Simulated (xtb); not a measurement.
# AlGeH3Cl2 (SMILES [Cl][Al]([Cl])[GeH3]): GFN2-xTB

What is the vertical singlet–triplet gap of AlGeH3Cl2 at GFN2-xTB? 

Program for the calculation: xtb 6.7.1.

5 further runs of the same task are left out: 1 that didn't finish, 4 set aside as unsound or not needed.

## Step 1: The system as given

The species is AlGeH3Cl2 (7 atoms), meant as a singlet with charge 0. As SMILES, `[Cl][Al]([Cl])[GeH3]`. The coordinates come from a PBE0-D4/def2-TZVP relaxation.

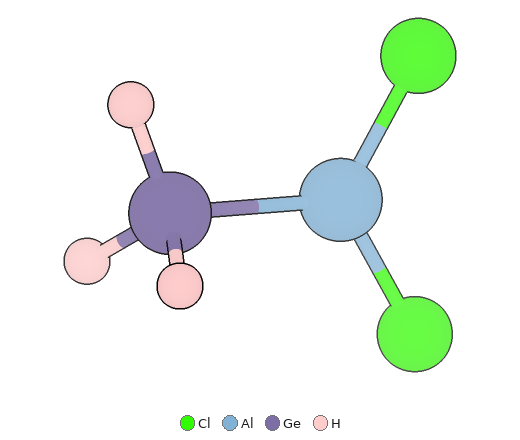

Viewed from a chosen angle; chlorine green, aluminium light blue, germanium purple, hydrogen pink.

## Step 2: Energy and forces at GFN2-xTB

The input, mol.xyz:

```xyz
7

Cl    -0.424100    -2.652100     1.313100
Al     0.619800    -0.950500     0.693500
Cl     2.634800    -0.825400     1.232600
Ge    -0.498400     0.806000    -0.607300
H     -1.057800     0.219800    -1.914600
H     -1.678600     1.383800     0.192100
H      0.465500     1.950200    -0.955200
```

Run with:

```sh
$ xtb mol.xyz --grad --json --gfn 2 > xtb.out 2> xtb.err
```

Log:

```text
* xtb version 6.7.1
[...]
          :  # basis functions                  43          :
[...]
          :  # electrons                        24          :
[...]
          :  Hamiltonian                  GFN2-xTB          :
[...]
          :  net charge                          0          :
          :  unpaired electrons                  0          :
[...]
   *** convergence criteria satisfied after 16 iterations ***
[...]
         ::                     SUMMARY                     ::
         :::::::::::::::::::::::::::::::::::::::::::::::::::::
         :: total energy             -13.760456934491 Eh    ::
         :: gradient norm              0.036186019202 Eh/a0 ::
         :: HOMO-LUMO gap              4.076944259909 eV    ::
         ::.................................................::
         :: SCC energy               -13.795045921149 Eh    ::
         :: -> isotropic ES            0.030479106521 Eh    ::
         :: -> anisotropic ES          0.001011125242 Eh    ::
         :: -> anisotropic XC         -0.003488540467 Eh    ::
         :: -> dispersion             -0.004732494859 Eh    ::
         :: repulsion energy           0.034588986657 Eh    ::
         :: add. restraining           0.000000000000 Eh    ::
         :: total charge               0.000000000000 e     ::
         :::::::::::::::::::::::::::::::::::::::::::::::::::::
[...]
        12        2.0000           -0.3966556             -10.7935 (HOMO)
        13                         -0.2468306              -6.7166 (LUMO)
[...]
     #   Z          covCN         q      C6AA      α(0)
     1  17 Cl       0.768    -0.196   105.146    15.685
     2  13 Al       2.426     0.349    98.746    20.624
     3  17 Cl       0.768    -0.196   105.152    15.686
     4  32 Ge       3.674     0.049   171.084    23.491
     5   1 H        0.928    -0.003     3.117     2.761
     6   1 H        0.928    -0.004     3.119     2.762
     7   1 H        0.928     0.002     3.027     2.721
[...]
     #   Z sym  total        # sym  WBO       # sym  WBO       # sym  WBO
 ---------------------------------------------------------------------------
     1  17 Cl   1.407 --     2 Al   1.291
     2  13 Al   3.666 --     1 Cl   1.291     3 Cl   1.290     4 Ge   0.809
     3  17 Cl   1.406 --     2 Al   1.290
     4  32 Ge   3.390 --     6 H    0.822     5 H    0.822     7 H    0.822
                             2 Al   0.809
     5   1 H    1.000 --     4 Ge   0.822
     6   1 H    1.000 --     4 Ge   0.822
     7   1 H    1.000 --     4 Ge   0.822
 ---------------------------------------------------------------------------
[...]
molecular dipole:
                 x           y           z       tot (Debye)
 q only:       -0.438       0.733      -0.535
   full:       -0.239       0.419      -0.303       1.448
molecular quadrupole (traceless):
[...]
          | TOTAL ENERGY              -13.760456934491 Eh   |
          | GRADIENT NORM               0.036186019202 Eh/α |
          | HOMO-LUMO GAP               4.076944259909 eV   |
           -------------------------------------------------
[...]
```

Standard error:

```text
normal termination of xtb
```

Wall time 0.034 s (1 thread of Intel Xeon 6975P-C (Granite Rapids), shared host).

## Step 3: The triplet at the same level

The input, .CHRG:

```
0
```

The input, .UHF:

```
2
```

The input, detailed.inp:

```
$scc
   broydamp=0.2
$end
```

The input, struc.xyz:

```xyz
7

Cl    -0.42410000    -2.65210000     1.31310000
Al     0.61980000    -0.95050000     0.69350000
Cl     2.63480000    -0.82540000     1.23260000
Ge    -0.49840000     0.80600000    -0.60730000
H     -1.05780000     0.21980000    -1.91460000
H     -1.67860000     1.38380000     0.19210000
H      0.46550000     1.95020000    -0.95520000
```

Run with:

```sh
$ xtb struc.xyz --grad -I detailed.inp --gfn 2 > xtb.out 2> xtb.err
```

Log, cut to the lines that bear on the results:

```text
* xtb version 6.7.1
[...]
          :  # basis functions                  43          :
[...]
          :  # electrons                        24          :
[...]
          :  Hamiltonian                  GFN2-xTB          :
[...]
          :  net charge                          0          :
          :  unpaired electrons                  2          :
[...]
   *** convergence criteria satisfied after 35 iterations ***
[...]
         ::                     SUMMARY                     ::
         :::::::::::::::::::::::::::::::::::::::::::::::::::::
         :: total energy             -13.608517117000 Eh    ::
         :: gradient norm              0.056342807467 Eh/a0 ::
         :: HOMO-LUMO gap              0.253286506015 eV    ::
         ::.................................................::
         :: SCC energy               -13.643106103657 Eh    ::
         :: -> isotropic ES            0.018349052978 Eh    ::
         :: -> anisotropic ES         -0.001266863008 Eh    ::
         :: -> anisotropic XC         -0.000464701697 Eh    ::
         :: -> dispersion             -0.004670770000 Eh    ::
         :: repulsion energy           0.034588986657 Eh    ::
         :: add. restraining           0.000000000000 Eh    ::
         :: total charge              -0.000000000000 e     ::
         :::::::::::::::::::::::::::::::::::::::::::::::::::::
[...]
        13        0.9926           -0.2519714              -6.8565 (HOMO)
        14        0.0074           -0.2426633              -6.6032 (LUMO)
[...]
molecular dipole:
                 x           y           z       tot (Debye)
 q only:       -0.792       1.266      -0.934
   full:       -0.604       1.033      -0.749       3.589
molecular quadrupole (traceless):
[...]
          | TOTAL ENERGY              -13.608517117000 Eh   |
          | GRADIENT NORM               0.056342807467 Eh/α |
          | HOMO-LUMO GAP               0.253286506015 eV   |
           -------------------------------------------------
[...]
```

Standard error:

```text
normal termination of xtb
```

Wall time 0.038 s (1 thread of Intel Xeon 6975P-C (Granite Rapids), shared host).

## Step 4: Results

Level: GFN2-xTB.

```
                                        quantity          value
                           singlet: total energy   -13.76046 Eh
                          singlet: dipole moment         1.45 D
                            singlet: HOMO energy      -10.79 eV
                            singlet: LUMO energy       -6.72 eV
                          singlet: HOMO–LUMO gap        4.08 eV
                      singlet: dispersion energy  -12.43 kJ/mol
               singlet: largest force on an atom     0.922 eV/Å
         singlet: mean polarisability (D4 model)     83.7 bohr³
                           triplet: total energy   -13.60852 Eh
                          triplet: dipole moment         3.59 D
            triplet: HOMO energy (partly filled)       -6.86 eV
                            triplet: LUMO energy       -6.60 eV
                      triplet: dispersion energy  -12.26 kJ/mol
               triplet: largest force on an atom     2.483 eV/Å
         triplet: mean polarisability (D4 model)     83.5 bohr³
vertical energy of the triplet above the singlet       4.134 eV
```

The method runs without spin polarisation, so open shells lack the exchange term that lowers high spin: such gaps come out too high and can have the wrong sign. The largest force (singlet) is 0.92 eV/Å: the shape isn't a stationary point for this species at this level. At this shape the triplet lies 4.13 eV (95 kcal/mol) above the singlet.
